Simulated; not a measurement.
# The puckered GeSe monolayer under a gate

How does the puckered GeSe monolayer take up charge from its gate?

Main program and level: unnamed code; plane-wave DFT, PBE-D3(BJ), built-in PAW.

### 1. The starting structure

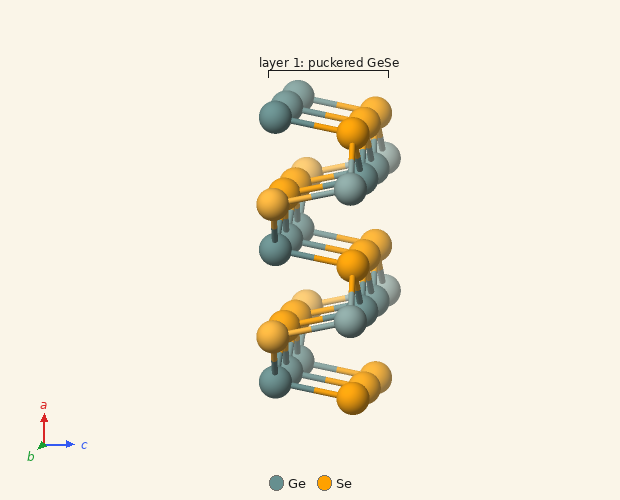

The cell as given, from the side, with the c axis across the page (germanium teal, selenium orange). 2×2×1 cells are drawn. Some periodic images of atoms are drawn too.

The cell holds 4 atoms: 2 Ge and 2 Se. Its edges and angles: a = 4.260 Å, b = 3.980 Å, c = 36.196 Å, α = 90.0°, β = 90.0°, γ = 90.0°. Vacuum lies along c.

### 2. Relaxing the slab

The starting cell is a guess, so the in-plane lattice and the atoms are relaxed first, with the slab cut off from its images along the normal.

input.yaml reads:

```yaml
crystal:
  lattice:
    - [4.26, 0.0, 0.0]
    - [0.0, 3.98, 0.0]
    - [0.0, 0.0, 36.1959999996]
  atoms:
    - { symbol: Ge, position: [0.06, 0.0, 0.4641396839] }
    - { symbol: Se, position: [0.44, 0.5, 0.4669024202] }
    - { symbol: Se, position: [0.94, 0.0, 0.5330975798] }
    - { symbol: Ge, position: [0.56, 0.5, 0.5358603161] }
  periodic: [true, true, false]
kpoints:
  mp_grid: { grid: [8, 8, 1] }
hamiltonian:
  xc: pbe
  dispersion: d3bj
scf:
  occupations: { method: fermi_dirac, width: 0.05 }
  convergence: { dr2_threshold: 1.0e-09 }
relax:
  f_tol: 0.004
  max_steps: 90
  cell: {}
output:
  write_potential: true
  write_density: true
  volumetric_format: npy
```

Started as:

```bash
$ dft run input.yaml --threads 4 --pin off --max-ram 16384MiB --backend cpu --events-out ev --progress --plain --runs-dir out
```

Numbers of over 12 decimals in the logs are rounded to 6 here.

The log of the run:

```text
Warning: relax.cell: scf.convergence.dr2_threshold = 1e-9 eV is looser than the 2.52112678915e-10 eV advised for a relaxation that steers and ends on the stress (1e-10 eV for each atom of the cell: 4, times the square of relax.cell.stress_2d_tol = 0.05 N/m over 12.6 Å (the atoms' height at the walk's start and 5 Å past either face), 3.970e-2 GPa, over a crystal's default 0.05). What an SCF threshold leaves in a stress goes as its square root, and in the free energy as the threshold itself, and one threshold admits the most on a small cell: [figures from the program's tests cut] Set scf.convergence.dr2_threshold to 2.52112678915e-10 eV or tighter. [rest of the remark cut]
Engine: dft, x86_64-unknown-linux-gnu
Pseudopotentials: kind: paw
Pseudopotential: Ge, paw, valence charge 14, recommended cutoff 420 eV (normal), Ge.paw
Pseudopotential: Se, paw, valence charge 16, recommended cutoff 420 eV (normal), Se.paw
Functional definition: PBE
  parameter kappa = 0.804
  parameter beta = 0.066725
  exchange = pbe_x(kappa = kappa, mu = beta*pi^2/3)
  correlation = pbe_c(beta = beta)
Crystal: 4 atoms, lattice volume = 613.696 Å³
Basis set: ecut = 420 eV, 12031 PW (Γ), exchange–correlation on 60×54×486 points (8 copies of the dense FFT grid, shifted against one another)
Bands: 36, of which v1, the nominal top of the filled ones, is band 30 counted from 1 (29 counted from 0)
Symmetry: 4 space group operations
Space group: Pmn21 (ITA 31), of the structure as read, at distance tolerance 8.5e-5 Å
k-points: 25 of 64 (time reversal used)
Non-local potential: Ge, projectors of the file, l = 0: 2, l = 1: 2, l = 2: 3, l = 3: 1
Non-local potential: Se, projectors of the file, l = 0: 2, l = 1: 2, l = 2: 3, l = 3: 1
PAW form: soft (Blöchl's): semilocal exchange-correlation on the pseudo side does not see the compensation charge
PAW one-centre angular grid: Ge, 590 points (default); XC on 64 Gauss nodes
PAW one-centre angular grid: Se, 590 points (default); XC on 64 Gauss nodes
Initial density: superposition of atomic densities (neutral atoms: chi_scale 0, normalization atom), corrected by the library's trained network
Initial wavefunctions: pseudopotential atomic-orbital guess
Functional: x = pbe(κ = 0.804, μ = 0.219515), c = pbe(β = 0.066725)
SCF iter   1: F=—  HF=-19529.791946 eV  |F-HF|=—  |Δ(HF+E_count)|=         —  Δρ=8.82e-4  dr2=1.17e-2  ethr=1.77e-3  ⟨swp⟩=9.8  Hψ=4303  notcnv=0
preconditioner: auto → Resta (q_TF=auto, 1.852 Å⁻¹)  ε∞=1.6  [insulator: Δε(μ)=1.334 eV  Ē_g=9.029 eV  σ=0.050 eV  W_gap=1.00  n_scr=68 (ndim 8)  ℏωp=6.7 eV  f_vac=0.813  D(μ)=0.00/eV (n_scr^D=0)  ε∞_Penn≈1.6  vacuum switching on, ρ_ref=5.9e-3 e/Å³]
SCF iter   2: F=—  HF=-19529.786606 eV  |F-HF|=—  |Δ(HF+E_count)|=   5.34e-3  Δρ=4.08e-4  dr2=1.48e-3  ethr=1.95e-5  ⟨swp⟩=3.1  Hψ=1945  notcnv=0  defer=27
SCF iter   3: F=—  HF=-19529.786894 eV  |F-HF|=—  |Δ(HF+E_count)|=   2.88e-4  Δρ=1.30e-4  dr2=2.33e-4  ethr=2.47e-6  ⟨swp⟩=2.9  Hψ=1576  notcnv=0  defer=27
SCF iter   4: F=—  HF=-19529.786960 eV  |F-HF|=—  |Δ(HF+E_count)|=   6.58e-5  Δρ=3.95e-5  dr2=1.88e-5  ethr=3.89e-7  ⟨swp⟩=2.4  Hψ=1198  notcnv=0  defer=27
SCF iter   5: F=—  HF=-19529.786993 eV  |F-HF|=—  |Δ(HF+E_count)|=   3.26e-5  Δρ=1.46e-5  dr2=1.13e-6  ethr=3.14e-8  ⟨swp⟩=3.6  Hψ=1651  notcnv=0  defer=27
SCF iter   6: F=—  HF=-19529.787074 eV  |F-HF|=—  |Δ(HF+E_count)|=   8.09e-5  Δρ=5.62e-6  dr2=1.69e-7  ethr=1.88e-9  ⟨swp⟩=3.0  Hψ=1505  notcnv=0  defer=27
SCF iter   7: F=—  HF=-19529.787074 eV  |F-HF|=—  |Δ(HF+E_count)|=   2.40e-7  Δρ=9.77e-7  dr2=4.74e-9  ethr=2.81e-10  ⟨swp⟩=3.0  Hψ=1634  notcnv=0  defer=27
SCF iter   8: F=—  HF=-19529.787074 eV  |F-HF|=—  |Δ(HF+E_count)|=   1.50e-8  Δρ=3.11e-7  dr2=1.01e-9  ethr=1.67e-12  ⟨swp⟩=11.1  Hψ=6103  notcnv=0
SCF iter   9: F=-19529.787074 eV  HF=-19529.787074 eV  |F-HF|=2.83e-9  |Δ(HF+E_count)|=   2.22e-9  Δρ=1.04e-7  dr2=5.35e-11  ethr=1.67e-12  ⟨swp⟩=8.6  Hψ=4678  notcnv=0
SCF 1 converged in 9 iterations: F = -19529.787074 eV  dr2 = 5.35e-11
  greatest PAW one-centre occupation: 1.000 electrons in one spin orbital (limit 2), on the Se atom at site 2 (counted from 0), in its partial waves of l = 2
relax step   1: F+E_penalty+E_count = -19529.78707398 eV  Δ(F+E_penalty+E_count) = +0.000e0 eV  max|allowed force component| = 4.965e-1 eV/Å  Δτ_max = 0.0000 Å  P = +0.873 N/m  Ω = 613.696 Å³  fix = [c, alpha, beta]  reactions: c +0.000 N/m  (9 SCF iters, accepted)
Crystal: 4 atoms, lattice volume = 606.477 Å³
Basis set: ecut = 420 eV, 11899 PW (Γ), exchange–correlation on 60×54×486 points (8 copies of the dense FFT grid, shifted against one another)
Initial density: handed on by an earlier stage of this run
Initial wavefunctions: those handed on with the density
iter 1 solved again at ethr=4.02e-5 eV; its pass at ethr=3.10e-3 eV (dr2=2.41e-2 eV) is discarded
SCF iter   1: F=—  HF=-19529.860642 eV  |F-HF|=—  |Δ(HF+E_count)|=         —  Δρ=1.70e-3  dr2=2.36e-2  ethr=4.02e-5  ⟨swp⟩=2.2  Hψ=5345  notcnv=0
preconditioner: auto → Resta (q_TF=auto, 1.855 Å⁻¹)  ε∞=1.6  [insulator: Δε(μ)=1.222 eV  Ē_g=8.926 eV  σ=0.050 eV  W_gap=1.00  n_scr=68 (ndim 8)  ℏωp=6.7 eV  f_vac=0.814  D(μ)=0.00/eV (n_scr^D=0)  ε∞_Penn≈1.6  vacuum switching on, ρ_ref=5.8e-3 e/Å³]
SCF iter   2: F=—  HF=-19529.855487 eV  |F-HF|=—  |Δ(HF+E_count)|=   5.16e-3  Δρ=7.66e-4  dr2=2.95e-3  ethr=3.93e-5  ⟨swp⟩=2.0  Hψ=1219  notcnv=0
SCF iter   3: F=—  HF=-19529.855375 eV  |F-HF|=—  |Δ(HF+E_count)|=   1.12e-4  Δρ=2.89e-4  dr2=4.85e-4  ethr=4.91e-6  ⟨swp⟩=3.6  Hψ=1919  notcnv=0
SCF iter   4: F=—  HF=-19529.855393 eV  |F-HF|=—  |Δ(HF+E_count)|=   1.78e-5  Δρ=7.13e-5  dr2=2.29e-5  ethr=8.08e-7  ⟨swp⟩=3.3  Hψ=1705  notcnv=0
SCF iter   5: F=—  HF=-19529.855398 eV  |F-HF|=—  |Δ(HF+E_count)|=   5.72e-6  Δρ=1.54e-5  dr2=1.15e-6  ethr=3.81e-8  ⟨swp⟩=3.7  Hψ=1940  notcnv=0
SCF iter   6: F=—  HF=-19529.855480 eV  |F-HF|=—  |Δ(HF+E_count)|=   8.20e-5  Δρ=3.76e-6  dr2=5.64e-8  ethr=1.92e-9  ⟨swp⟩=2.8  Hψ=1767  notcnv=0
SCF iter   7: F=—  HF=-19529.855481 eV  |F-HF|=—  |Δ(HF+E_count)|=   1.15e-7  Δρ=1.06e-6  dr2=6.19e-9  ethr=9.40e-11  ⟨swp⟩=3.5  Hψ=1977  notcnv=0
SCF iter   8: F=-19529.855481 eV  HF=-19529.855481 eV  |F-HF|=2.50e-9  |Δ(HF+E_count)|=   2.16e-8  Δρ=2.99e-7  dr2=4.76e-10  ethr=1.67e-12  ⟨swp⟩=10.9  Hψ=5863  notcnv=0
SCF 2 converged in 8 iterations: F = -19529.855481 eV  dr2 = 4.76e-10
  greatest PAW one-centre occupation: 1.000 electrons in one spin orbital (limit 2), on the Se atom at site 1 (counted from 0), in its partial waves of l = 2
[...]
SCF iter   2: F=—  HF=-19529.863315 eV  |F-HF|=—  |Δ(HF+E_count)|=   1.10e-3  Δρ=8.93e-4  dr2=2.70e-3  ethr=2.08e-5  ⟨swp⟩=2.0  Hψ=1138  notcnv=0
SCF iter   3: F=—  HF=-19529.863535 eV  |F-HF|=—  |Δ(HF+E_count)|=   2.21e-4  Δρ=2.49e-4  dr2=7.55e-4  ethr=4.51e-6  ⟨swp⟩=3.6  Hψ=1903  notcnv=0
SCF iter   4: F=—  HF=-19529.863354 eV  |F-HF|=—  |Δ(HF+E_count)|=   1.82e-4  Δρ=4.15e-5  dr2=7.36e-6  ethr=1.26e-6  ⟨swp⟩=3.7  Hψ=1810  notcnv=0
SCF iter   5: F=—  HF=-19529.863347 eV  |F-HF|=—  |Δ(HF+E_count)|=   7.00e-6  Δρ=1.14e-5  dr2=1.41e-6  ethr=1.23e-8  ⟨swp⟩=3.0  Hψ=1812  notcnv=0
SCF iter   6: F=—  HF=-19529.863428 eV  |F-HF|=—  |Δ(HF+E_count)|=   8.15e-5  Δρ=3.85e-6  dr2=1.01e-7  ethr=2.36e-9  ⟨swp⟩=2.6  Hψ=1207  notcnv=0
SCF iter   7: F=—  HF=-19529.863428 eV  |F-HF|=—  |Δ(HF+E_count)|=   9.39e-8  Δρ=1.01e-6  dr2=1.02e-8  ethr=1.68e-10  ⟨swp⟩=3.0  Hψ=1870  notcnv=0
SCF iter   8: F=-19529.863428 eV  HF=-19529.863428 eV  |F-HF|=2.05e-9  |Δ(HF+E_count)|=   1.82e-8  Δρ=2.83e-7  dr2=3.50e-10  ethr=1.67e-12  ⟨swp⟩=8.8  Hψ=6626  notcnv=0
SCF 3 converged in 8 iterations: F = -19529.863428 eV  dr2 = 3.50e-10
relax step   3: F+E_penalty+E_count = -19529.86342842 eV  Δ(F+E_penalty+E_count) = -7.948e-3 eV  max|allowed force component| = 8.307e-2 eV/Å  Δτ_max = 0.0864 Å  P = -0.012 N/m  Ω = 608.574 Å³  energy of the carried Pulay correction = +9.312e-5 eV  fix = [c, alpha, beta]  reactions: c +0.000 N/m  (8 SCF iters, accepted)
[...]
relax step   4: F+E_penalty+E_count = -19529.86631932 eV  Δ(F+E_penalty+E_count) = -2.891e-3 eV  max|allowed force component| = 1.615e-2 eV/Å  Δτ_max = 0.0341 Å  P = +0.072 N/m  Ω = 608.729 Å³  energy of the carried Pulay correction = +9.029e-5 eV  fix = [c, alpha, beta]  reactions: c +0.000 N/m  (7 SCF iters, accepted)
[...]
relax step   5: F+E_penalty+E_count = -19529.86656510 eV  Δ(F+E_penalty+E_count) = -2.458e-4 eV  max|allowed force component| = 9.757e-3 eV/Å  Δτ_max = 0.0080 Å  P = +0.173 N/m  Ω = 606.608 Å³  energy of the carried Pulay correction = +1.291e-4 eV  fix = [c, alpha, beta]  reactions: c +0.000 N/m  (7 SCF iters, accepted)
[...]
relax step   6: F+E_penalty+E_count = -19529.86705049 eV  Δ(F+E_penalty+E_count) = -4.854e-4 eV  max|allowed force component| = 3.576e-3 eV/Å  Δτ_max = 0.0037 Å  P = +0.056 N/m  Ω = 607.923 Å³  energy of the carried Pulay correction = +1.050e-4 eV  fix = [c, alpha, beta]  reactions: c +0.000 N/m  (6 SCF iters, accepted)
[...]
relax step   7: F+E_penalty+E_count = -19529.86717857 eV  Δ(F+E_penalty+E_count) = -1.281e-4 eV  max|allowed force component| = 3.434e-4 eV/Å  Δτ_max = 0.0024 Å  P = +0.002 N/m  Ω = 608.427 Å³  energy of the carried Pulay correction = +9.580e-5 eV  fix = [c, alpha, beta]  reactions: c +0.000 N/m  (6 SCF iters, accepted)
Initial wavefunctions: pseudopotential atomic-orbital guess (no wavefunctions were taken with the density)
iter 1 solved again at ethr=1.62e-7 eV; its pass at ethr=3.10e-3 eV (dr2=9.71e-5 eV) is discarded
SCF iter   1: F=—  HF=-19529.867024 eV  |F-HF|=—  |Δ(HF+E_count)|=         —  Δρ=2.10e-6  dr2=1.09e-8  ethr=1.62e-7  ⟨swp⟩=5.8  Hψ=7311  notcnv=0
eigensolver tolerance schedule: the retry pair's looser diagonalisation over-reported the residual by 8921.09 of it (diagonalisation noise at 0.87 of the residual, at the tolerance the schedule requests for it); recorded, not acted on — ethr = c·dr2/N_el stays at c = 1.0e-1
preconditioner: auto → Resta (q_TF=auto, 1.854 Å⁻¹)  ε∞=1.6  [insulator: Δε(μ)=1.186 eV  Ē_g=8.900 eV  σ=0.050 eV  W_gap=1.00  n_scr=68 (ndim 8)  ℏωp=6.7 eV  f_vac=0.815  D(μ)=0.00/eV (n_scr^D=0)  ε∞_Penn≈1.6  vacuum switching on, ρ_ref=5.7e-3 e/Å³]
SCF iter   2: F=—  HF=-19529.867087 eV  |F-HF|=—  |Δ(HF+E_count)|=   6.29e-5  Δρ=1.45e-6  dr2=7.02e-9  ethr=1.81e-11  ⟨swp⟩=5.0  Hψ=2942  notcnv=0
SCF iter   3: F=—  HF=-19529.867087 eV  |F-HF|=—  |Δ(HF+E_count)|=   2.74e-9  Δρ=6.25e-7  dr2=1.15e-9  ethr=1.17e-11  ⟨swp⟩=2.5  Hψ=1195  notcnv=0
SCF iter   4: F=-19529.867087 eV  HF=-19529.867087 eV  |F-HF|=1.09e-10  |Δ(HF+E_count)|=  6.69e-10  Δρ=1.02e-7  dr2=8.36e-11  ethr=1.67e-12  ⟨swp⟩=15.2  Hψ=6263  notcnv=0
SCF 8 converged in 4 iterations: F = -19529.867087 eV  dr2 = 8.36e-11
relax step   8: F+E_penalty+E_count = -19529.86708725 eV  Δ(F+E_penalty+E_count) = +9.132e-5 eV  max|allowed force component| = 3.600e-4 eV/Å  Δτ_max = 0.0000 Å  P = +0.001 N/m  Ω = 608.427 Å³  fix = [c, alpha, beta]  reactions: c +0.000 N/m  stress off target by 1.14e-2 N/m on what of the cell is left free  SCF on the basis re-selected at this cell (its energy is not comparable with the rows above)  (4 SCF iters)
basis re-selected at this cell: Δ(F+E_penalty+E_count) = +9.132e-5 eV, ΔP = -0.000 N/m vs the last step (what re-selecting the basis moved, of the pressure what is left beyond the Pulay correction that the steps carried, after the strain that the cell walked since its last selection, with what the two solves' SCF thresholds leave and, on support functions, any second-order correction that the steps lacked; it is no m [...]
SCF converged after 4 iterations
Free energy (F): -19529.867087 eV
Harris-Foulkes:  -19529.867087 eV  (|F-HF|=1.09e-10)
Internal energy: -19529.867086 eV  (E = F + TS)
E sigma→0 (E₀):  -19529.867087 eV
Entropy (-TS):   -0.000001 eV (-0.000 meV/atom)
Fermi energy:    -3.921935 eV
--- Per-component energies (eV) ---
  E_band       = -1825.171694
  E_kinetic    = 454.187703
  E_local      = -155054.180172  (includes V_loc(G=0)·N_el)
  E_nonlocal   = -363.438528
  E_hartree    = 76815.122673
  E_xc         = -358.168738
  E_vxc        = -323.086394  (∫ρ·V_xc dr)
  E_paw        = -7851.955106  (= ΣΔE_a)
  E_vpaw       = -168.897614  (= ΣTr[D̂ρ^β])
  E_aug_tail   = -0.000618  (compensation charges beyond the density's cutoff)
  E_ewald      = 66829.507235
  E_disp       = -0.941535  (pairwise vdW)
  E_smearing   = -0.000001  (= −TS)
  E_closure    = -0.000000  (closes the sum)
  Σ components = -19529.867087   (vs F -19529.867087, Δ=0.00e0)
--- Forces (eV/Å), atoms counted from 1 ---
  atom   1  Ge     0.00024206     0.00000000    -0.00010226
  atom   2  Se    -0.00024155     0.00000000    -0.00036005
  atom   3  Se    -0.00024155     0.00000000     0.00036005
  atom   4  Ge     0.00024206     0.00000000     0.00010226
  max |Σ_I F_I| component: 1.03e-6 eV/Å
--- 2D stress c σ (N/m, compression-positive) ---
       -0.008571      -0.000000      -0.000000
       -0.000000       0.011419       0.000000
       -0.000000       0.000000       0.000000
  P = ½ c Tr σ = 0.0014 N/m
--- Band table (eV; the first three rows and the last of 25) ---
  k-point 0: bands = [... 26 lower, -7.7691, -6.3965, -6.3672, -5.2659, -2.9399, -1.7013, -1.0152, -0.4375, ... 2 higher]
  k-point 1: bands = [... 26 lower, -7.6430, -6.5137, -5.9807, -5.3130, -2.9173, -1.3448, -1.2710, -0.9481, ... 2 higher]
  k-point 2: bands = [... 26 lower, -7.3134, -6.4244, -5.5082, -5.4487, -2.7685, -2.4574, -1.9036, -1.1741, ... 2 higher]
  k-point 24: bands = [... 26 lower, -8.2511, -8.2511, -6.3668, -6.3668, -1.3297, -1.3297, 0.5774, 0.5774, ... 2 higher]
  the weakly bound empty levels are not read free of the cell's end (no_gap_told)
--- Relaxed structure (7 steps of the walk, 7 accepted, 1 SCFs on fresh bases) ---
  F+E_penalty+E_count = -19529.86708725 eV   max|allowed force component| = 3.600e-4 eV/Å   (the final SCF, on the basis selected at the relaxed cell)
  cell:  # Å, volume = 608.4274 Å³
    - [4.247048, 0, 0]
    - [0, 3.957865, 0]
    - [0, 0, 36.1959999996]
  atoms:
    - { symbol: Ge, position: [0.041662, 1.181286092068285e-18, 0.466480] }
    - { symbol: Se, position: [0.458338, 0.500000, 0.464198] }
    - { symbol: Se, position: [0.958338, 1.3653257936246345e-18, 0.535802] }
    - { symbol: Ge, position: [0.541662, 0.500000, 0.533520] }
```

It took 62 s on 4 threads of AMD EPYC 7R13 (Zen 3), shared host; peak memory 1.2 GiB.

Step by step:

```
step  energy less that of the first step (eV)  largest force component (eV/Å)  volume (Å³)
   1                                   0.0000                          0.4965       613.70
   2                                  -0.0684                          0.1646       606.48
   3                                  -0.0764                          0.0831       608.57
   4                                  -0.0792                          0.0161       608.73
   5                                  -0.0795                          0.0098       606.61
   6                                  -0.0800                          0.0036       607.92
   7                                  -0.0801                          0.0003       608.43
  8*                                  -0.0800                          0.0004       608.43
```

Relaxation steps marked * repeat the geometry before them on a plane-wave basis chosen anew for their cell, so energy and pressure can jump there.

The run keeps the 4 symmetry operations that it works with, so distortions that break them were not tested.

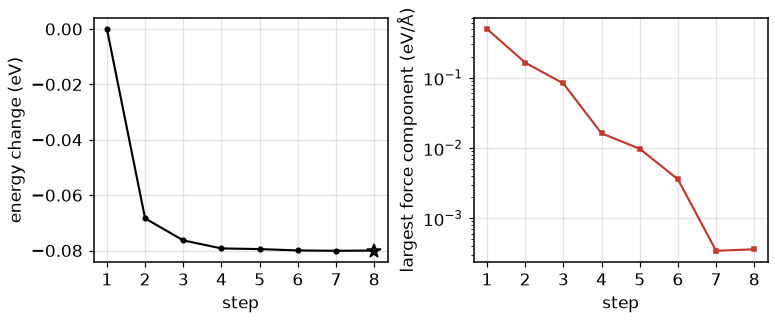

Energy and largest force along the relaxation. Stars mark steps on a basis chosen anew.

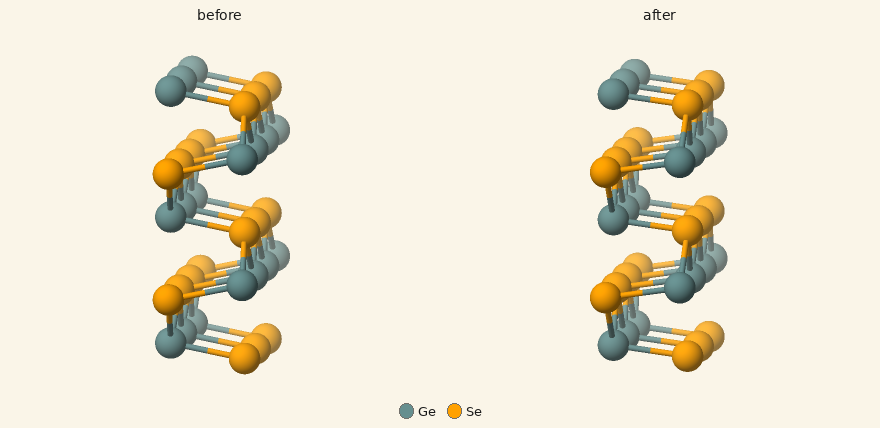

Before and after, at one scale.

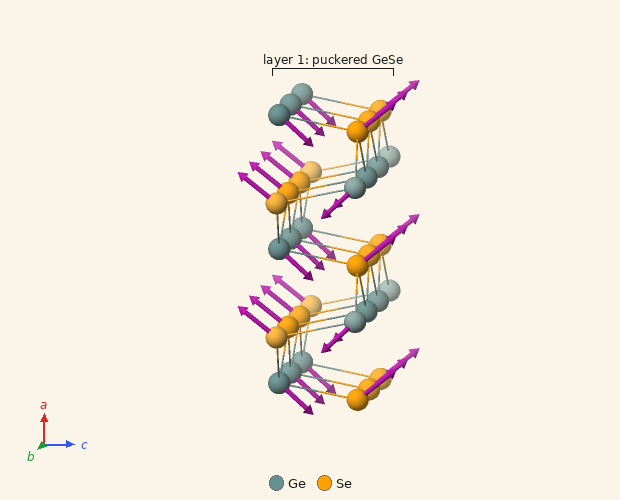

Displacements in the relaxation, exaggerated, measured against the changing cell; the longest in the cell stands for 0.13 Å. 2×2×1 cells are drawn. Some periodic images of atoms are drawn too.

```
cell as run  before  after  change
      a (Å)   4.260  4.247  -0.3 %
      b (Å)   3.980  3.958  -0.6 %
```

The atoms that moved most (Å, along periodic axes as changes of fractional coordinates times the final cell, across vacuum about the mean position):

```
atom      dx     dy      dz  length
 Se2   0.078  0.000  -0.098   0.125
 Se3   0.078  0.000   0.098   0.125
 Ge4  -0.078  0.000  -0.085   0.115
 Ge1  -0.078  0.000   0.085   0.115
```

The relaxed structure:

```xyz
4
Lattice="4.2470 0.0000 0.0000 0.0000 3.9579 0.0000 0.0000 0.0000 36.1960" Properties=species:S:1:pos:R:3
Ge    0.1769    0.0000   16.8847
Se    1.9466    1.9789   16.8021
Se    4.0701    0.0000   19.3939
Ge    2.3005    1.9789   19.3113
```

The lattice constant a goes from 4.260 to 4.247 Å.

[end of part 1 of 4]

[Logs are printed without paths, hosts, clocks, repeated set-up lines and the standing remarks that a program may print on its own settings, such as how far it seeks lower states.]

[Hosts, paths, dates, database ids (printed as entryN), source tags and the programs' standing remarks are cut or masked in the printed files.]

[Maps of the electrostatic potential energy from the program leave out the sawtooth potential of an applied field or a dipole correction, so their vacuum need not be flat; planar profiles and work functions include it.]
